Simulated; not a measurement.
# The potential across Nb₂CCl₂ MXene monolayer

Nb₂CCl₂ MXene monolayer between vacuum on both sides (PBE-D3(BJ), 18 × 18 k-points in the plane). The curve is the electrostatic potential energy of an electron, averaged over planes parallel to the surface; zero is the Fermi level.

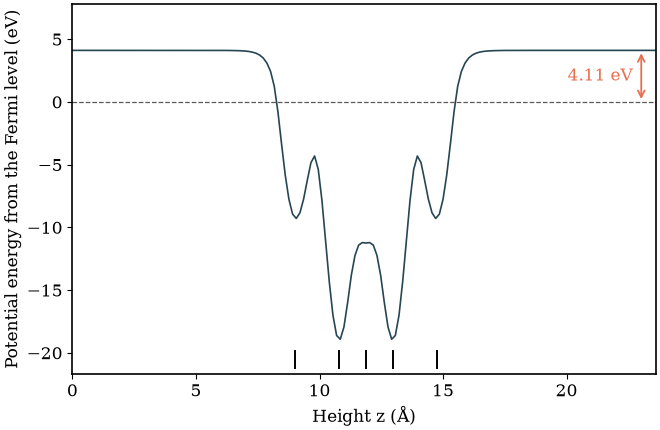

Away from the layers the potential is flat, and its height above the Fermi level is the work function: 4.11 eV on both faces. The ticks at the foot mark the five atomic layers, 5.8 Å from the first to the last. Near the atoms the curve depends on how their cores are smoothed; only its flat parts count here. The sheet is a model: the run doesn't tell whether it can be made.

Values given without a source come from calculations.

Run time: 18 s on 2 threads of Arm Neoverse V2, shared host (SCF, bands and DOS, PBE-D3(BJ), Nb2CCl2, 5 atoms, k-mesh 18×18×1, cutoff 420 eV).
